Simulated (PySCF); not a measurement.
# CHBrF− (SMILES F[CH-]Br): CCSDT/STO-3G

Aim: the vertical singlet–triplet gap of CHBrF− at CCSDT/STO-3G, from 2 runs. 

The results are computed with PySCF 2.14.0.

6 further runs of the same task are left out: 6 set aside as unsound or not needed.

## 1. The molecule

CHBrF− has 4 atoms, charge -1, and is taken as a singlet. SMILES: `F[CH-]Br`. The coordinates come from a GFN2-xTB relaxation.

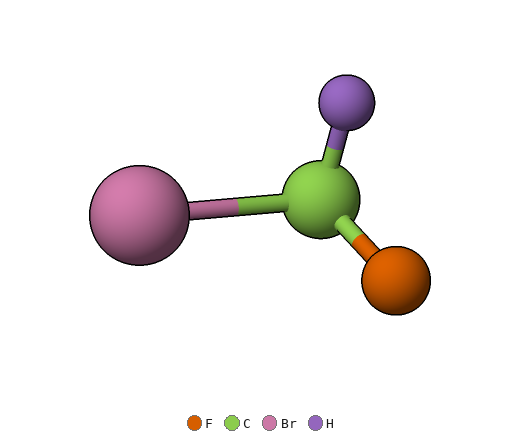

The structure, seen from a chosen angle (fluorine orange, carbon green, bromine pink, hydrogen purple).

## 2. A single-point energy at CCSDT/STO-3G

run.py reads:

```python
from pyscf import gto, cc

mol = gto.M(
    atom='F -0.295210 -1.007570 0.862400; C 0.332130 -0.350030 -0.242080; Br -1.077140 1.006110 -0.900600; H 1.040210 0.351480 0.280280',
    verbose=4,
    max_memory=1860,
    basis='sto-3g',
    charge=-1,
)

myscf = mol.RHF()
myscf.conv_tol = 1e-10
myscf.kernel()
if not myscf.converged:
    myscf = myscf.newton().run(myscf.mo_coeff, myscf.mo_occ)

mycc = cc.CCSDT(myscf, frozen=11)
mycc.kernel()
e_tot = mycc.e_tot
print('Final energy', e_tot)
```

On the command line:

```bash
$ OMP_NUM_THREADS=1 python run.py
```

The program printed:

```text
PySCF version 2.14.0

[INPUT] num. atoms = 4
[INPUT] num. electrons = 52
[INPUT] charge = -1
[INPUT] spin (= nelec alpha-beta = 2S) = 0
[INPUT] symmetry False subgroup None
[INPUT] Mole.unit = angstrom
[INPUT] Symbol           X                Y                Z      unit          X                Y                Z       unit  Magmom
[INPUT]  1 F     -0.295210000000  -1.007570000000   0.862400000000 AA   -0.557866049233  -1.904031351328   1.629699809825 Bohr   0.0
[INPUT]  2 C      0.332130000000  -0.350030000000  -0.242080000000 AA    0.627634737752  -0.661460835382  -0.457464900235 Bohr   0.0
[INPUT]  3 Br    -1.077140000000   1.006110000000  -0.900600000000 AA   -2.035499597814   1.901272351186  -1.701887347783 Bohr   0.0
[INPUT]  4 H      1.040210000000   0.351480000000   0.280280000000 AA    1.965712012034   0.664200938262   0.529652438193 Bohr   0.0

nuclear repulsion = 146.19752809996
number of shells = 15
number of NR pGTOs = 87
number of NR cGTOs = 29
basis = sto-3g
ecp = {}

******** <class 'pyscf.scf.hf.RHF'> ********
method = RHF
initial guess = minao
damping factor = 0
level_shift factor = 0
DIIS = <class 'pyscf.scf.diis.CDIIS'>
diis_start_cycle = 1
diis_space = 8
diis_damp = 0
SCF conv_tol = 1e-10
SCF conv_tol_grad = None
SCF max_cycles = 50
direct_scf = True
direct_scf_tol = 1e-13
Set gradient conv threshold to 1e-05
Initial guess from minao.
init E= -2676.57019635641
  HOMO = -0.245426226635506  LUMO = 0.0449615769591005  gap/eV = 7.90185
cycle= 1 E= -2680.41360140748  delta_E= -3.84  |g|= 0.33  |ddm|= 2.46
  HOMO = 0.0524397484473831  LUMO = 0.617384439051372  gap/eV = 15.37293
cycle= 2 E= -2680.47393778652  delta_E= -0.0603  |g|= 0.103  |ddm|= 0.756
  HOMO = 0.0755796183464251  LUMO = 0.673368543351635  gap/eV = 16.26667
cycle= 3 E= -2680.47990068643  delta_E= -0.00596  |g|= 0.038  |ddm|= 0.203
  HOMO = 0.0662342059555754  LUMO = 0.669093915238119  gap/eV = 16.40465
cycle= 4 E= -2680.48170147782  delta_E= -0.0018  |g|= 0.0117  |ddm|= 0.174
  HOMO = 0.0668746279407667  LUMO = 0.66994014515261  gap/eV = 16.41025
cycle= 5 E= -2680.48191993004  delta_E= -0.000218  |g|= 0.00271  |ddm|= 0.0699
  HOMO = 0.0659687403649357  LUMO = 0.670132093551837  gap/eV = 16.44012
cycle= 6 E= -2680.48193116583  delta_E= -1.12e-05  |g|= 0.00073  |ddm|= 0.0147
  HOMO = 0.066016443535968  LUMO = 0.669971470008799  gap/eV = 16.43445
cycle= 7 E= -2680.48193188943  delta_E= -7.24e-07  |g|= 8.78e-05  |ddm|= 0.00391
  HOMO = 0.0660045987940582  LUMO = 0.66997773457732  gap/eV = 16.43495
cycle= 8 E= -2680.48193189693  delta_E= -7.5e-09  |g|= 1.88e-05  |ddm|= 0.000322
  HOMO = 0.0660075034586235  LUMO = 0.669976409850756  gap/eV = 16.43483
cycle= 9 E= -2680.48193189726  delta_E= -3.23e-10  |g|= 5.31e-06  |ddm|= 5.91e-05
  HOMO = 0.0660064330898494  LUMO = 0.669976227653256  gap/eV = 16.43486
cycle= 10 E= -2680.48193189729  delta_E= -3.05e-11  |g|= 4.31e-07  |ddm|= 2.05e-05
  HOMO = 0.0660065195583389  LUMO = 0.66997632807517  gap/eV = 16.43486
Extra cycle  E= -2680.48193189729  delta_E= 1.36e-12  |g|= 1.83e-07  |ddm|= 8.49e-07
converged SCF energy = -2680.48193189729

******** <class 'pyscf.cc.rccsdt.RCCSDT'> ********
RCCSDT nocc = 15, nmo = 18
Allocating only the i<=j<=k part of the T3 amplitude in memory
frozen orbitals 11
max_cycle = 50
conv_tol = 1e-07
conv_tol_normt = 1e-06
diis with the T3 amplitude
diis_space = 6
diis_start_cycle = 0
diis_start_energy_diff = 1e+09
einsum_backend: numpy
_make_eris_incore_RCCSDT
blksize  8    blksize_oovv  4    blksize_oooo  4    blksize_vvvv  1
Approximate memory usage estimate
    T3 memory                 143 KB
    R3 memory                 143 KB
    Symmetrized T3 memory    12.7 KB
    ERIs memory               820 KB
    T1-ERIs memory            820 KB
    Intermediates memory      820 KB
    Block workspace          64.1 KB
    T3 einsum buffer         64.1 KB
Init t2, MP2 energy = -2680.540860034098  E_corr(MP2) -0.058928136813
Init E_corr(RCCSDT) = -0.0589281368131431
cycle =  1  E_corr(RCCSDT) = -0.071445797488  dE = -1.251766067456e-02  norm(d tamps) = 5.33309064e-02
cycle =  2  E_corr(RCCSDT) = -0.078024047927  dE = -6.578250438926e-03  norm(d tamps) = 2.36984279e-02
cycle =  3  E_corr(RCCSDT) = -0.079705787672  dE = -1.681739745724e-03  norm(d tamps) = 1.17595578e-02
cycle =  4  E_corr(RCCSDT) = -0.081772204926  dE = -2.066417253884e-03  norm(d tamps) = 6.86696714e-03
cycle =  5  E_corr(RCCSDT) = -0.081824688298  dE = -5.248337205338e-05  norm(d tamps) = 2.01786802e-03
cycle =  6  E_corr(RCCSDT) = -0.081768426445  dE =  5.626185355576e-05  norm(d tamps) = 9.02012434e-04
cycle =  7  E_corr(RCCSDT) = -0.081761265243  dE =  7.161201538070e-06  norm(d tamps) = 2.98178517e-04
cycle =  8  E_corr(RCCSDT) = -0.081763786299  dE = -2.521055707944e-06  norm(d tamps) = 1.45461104e-04
cycle =  9  E_corr(RCCSDT) = -0.081762557362  dE =  1.228936634512e-06  norm(d tamps) = 7.44628381e-05
cycle = 10  E_corr(RCCSDT) = -0.081764025791  dE = -1.468429136037e-06  norm(d tamps) = 2.38116275e-05
cycle = 11  E_corr(RCCSDT) = -0.081764320778  dE = -2.949866945434e-07  norm(d tamps) = 1.25584683e-05
cycle = 12  E_corr(RCCSDT) = -0.081764817173  dE = -4.963949131881e-07  norm(d tamps) = 6.65257331e-06
cycle = 13  E_corr(RCCSDT) = -0.081764928823  dE = -1.116500146642e-07  norm(d tamps) = 3.14309588e-06
cycle = 14  E_corr(RCCSDT) = -0.081764990973  dE = -6.214963409190e-08  norm(d tamps) = 1.61283698e-06
cycle = 15  E_corr(RCCSDT) = -0.081764983842  dE =  7.130576254455e-09  norm(d tamps) = 7.30571595e-07
RCCSDT converged
E(RCCSDT) = -2680.563696881128   E_corr = -0.08176498384208886
E_corr(same-spin) = -0.00618203961339658
E_corr(oppo-spin) = -0.0755829442286923
Final energy -2680.5636968811277
```

Wall time 3.3 s (1 thread of Arm Neoverse V1, shared host); peak memory 0.12 GiB.

## 3. The triplet, same level

job.py reads:

```python
from pyscf import gto, cc

molecule = gto.Mole()
molecule.atom = '''
F     -0.557866    -1.904031     1.629700
C      0.627635    -0.661461    -0.457465
Br    -2.035500     1.901272    -1.701887
H      1.965712     0.664201     0.529652
'''
molecule.max_memory = 1860
molecule.verbose = 3
molecule.spin = 2
molecule.basis = 'sto-3g'
molecule.charge = -1
molecule.unit = 'bohr'
molecule.build()

hf = molecule.UHF()
hf.conv_tol = 1e-10
hf.kernel()
if not hf.converged:
    hf = hf.newton().run(hf.mo_coeff, hf.mo_occ)

mycc = cc.CCSDT(hf, frozen=11)
mycc.kernel()
e_final = mycc.e_tot
print('Final energy', e_final)
```

On the command line:

```bash
$ OMP_NUM_THREADS=1 python job.py
```

The program printed:

```text
WARN: HOMO 0.0449615518708401 >= LUMO -0.245426263722707

converged SCF energy = -2680.35541382993  <S^2> = 2.0137044  2S+1 = 3.0091224
_make_eris_incore_UCCSDT

WARN: A large `blksize_v_aaa` is being used, which may cause large memory consumption
      for storing contraction intermediates. If memory is sufficient, consider using
      `pyscf.cc.uccsdt_highm.UCCSDT` instead.

WARN: A large `blksize_v_aab` is being used, which may cause large memory consumption
      for storing contraction intermediates. If memory is sufficient, consider using
      `pyscf.cc.uccsdt_highm.UCCSDT` instead.

UCCSDT converged
E(UCCSDT) = -2680.420797413311   E_corr = -0.06538358337724386
E_corr(same-spin) = -0.0071966286657265
E_corr(oppo-spin) = -0.0581869547115174
Final energy -2680.4207974133114
```

Wall time 4.2 s (1 thread of Arm Neoverse V1, shared host); peak memory 0.13 GiB.

## 4. Results

Level: CCSDT/STO-3G, 11 core orbitals frozen.

```
                                                           quantity           value
                                              singlet: total energy  -2680.56370 Eh
                       singlet: HOMO energy (Hartree–Fock orbitals)         1.80 eV
                       singlet: LUMO energy (Hartree–Fock orbitals)        18.23 eV
     singlet: HOMO–LUMO gap (to an unbound level, set by the basis)        16.43 eV
              singlet: correlation energy (11 core orbitals frozen)       -81.8 mEh
                                             singlet: T1 diagnostic           0.007
                                              triplet: total energy  -2680.42080 Eh
triplet: HOMO energy (Hartree–Fock orbitals) (highest over α and β)         5.97 eV
 triplet: LUMO energy (Hartree–Fock orbitals) (lowest over α and β)        14.84 eV
              triplet: correlation energy (11 core orbitals frozen)       -65.4 mEh
                         triplet: ⟨S²⟩ of the reference determinant           2.014
                                             triplet: T1 diagnostic           0.010
                   vertical energy of the triplet above the singlet        3.888 eV
```

At this shape the triplet lies 3.89 eV (90 kcal/mol) above the singlet. For an anion a state so high probably lies above electron detachment. In a minimal basis such a difference can be off by several eV, whatever the method. The HOMO (singlet) lies at positive energy, 1.80 eV: the electron is unbound at this level or held by a compact basis; values depend on the basis. Mulliken charges (triplet) of the mean-field density run from -0.63 on Br3 to -0.06 on C2; they depend strongly on the basis. The HOMO (triplet) lies at positive energy, 5.97 eV: the electron is unbound at this level or held by a compact basis; values depend on the basis.
